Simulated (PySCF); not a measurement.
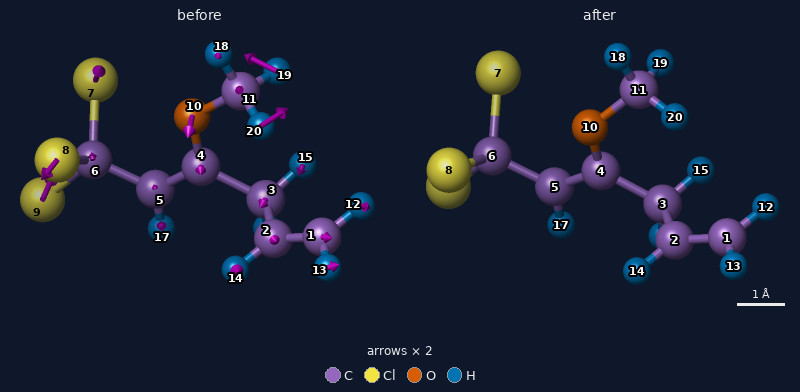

The structure of C$_{7}$H$_{9}$Cl$_{3}$O before (left) and after (right) a relaxation, at one scale. The purple arrows give the displacements, 2 times their true length.

Style: ball-and-stick. Shown at a tilt.

The start comes from GFN2-xTB. Its atoms were then displaced at random by about 0.01 Å.

Method: PBE0-D3(BJ)/def2-SVP geometry optimisation, gas phase (PySCF). 

Question: Describe what moved and what it gained.

Answer: Over 15 geometry steps the energy falls by 26.6 kJ/mol. The atom that moves furthest after the best rigid fit is an H atom (0.49 Å). Largest moves by element: H 0.49 Å, Cl 0.43 Å, O 0.34 Å, C 0.14 Å. Some distances before and after: C–C 1.557 → 1.503 Å, C–C 1.289 → 1.333 Å, C–H 1.129 → 1.093 Å, C–H 1.056 → 1.089 Å. Among the angles between lasting bonds that change: H–C–H 113.2° → 117.0°, C–C–C 121.0° → 124.3°, C–C–H 124.1° → 121.5°. Among other motions, groups turn about C–O by about 30°.

Time and hardware: the PBE0-D3(BJ)/def2-SVP geometry optimisation behind this (20 atoms in its input) needed 6.8 min (wall time) on one thread of Arm Neoverse V2, with a peak memory of 0.97 GiB. The host was shared with other jobs, which can slow a run.
